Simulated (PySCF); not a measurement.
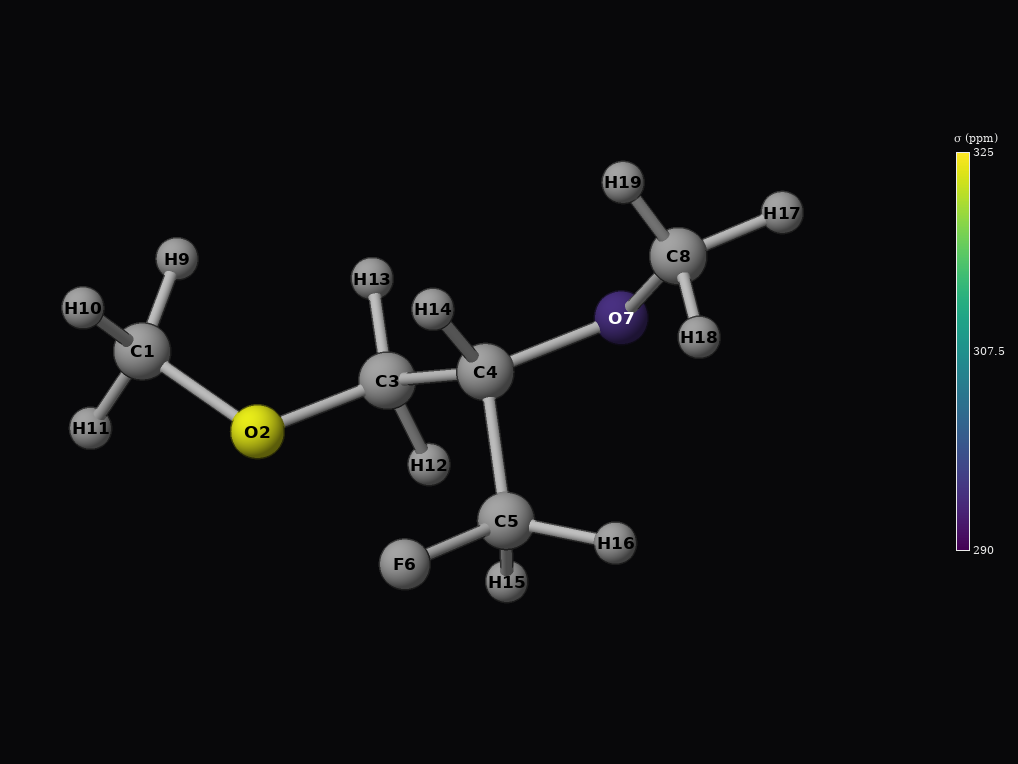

Atoms are coloured by their isotropic NMR shieldings (O only, the others grey). Geometry: a frame of a GFN2-xTB molecular-dynamics simulation, not a minimum. Method: GIAO PBE0/pcSseg-1 NMR shielding, non-relativistic, gas phase (PySCF 2.14.0).

List the isotropic NMR shieldings of the O atoms.

```json
{"atom": "O2", "σ (ppm)": "323.3"}
{"atom": "O7", "σ (ppm)": "294.7"}
```

The PBE0/pcSseg-1 NMR shielding run behind this (19 atoms in its input) took 83 s of wall time on one thread (processor not recorded).
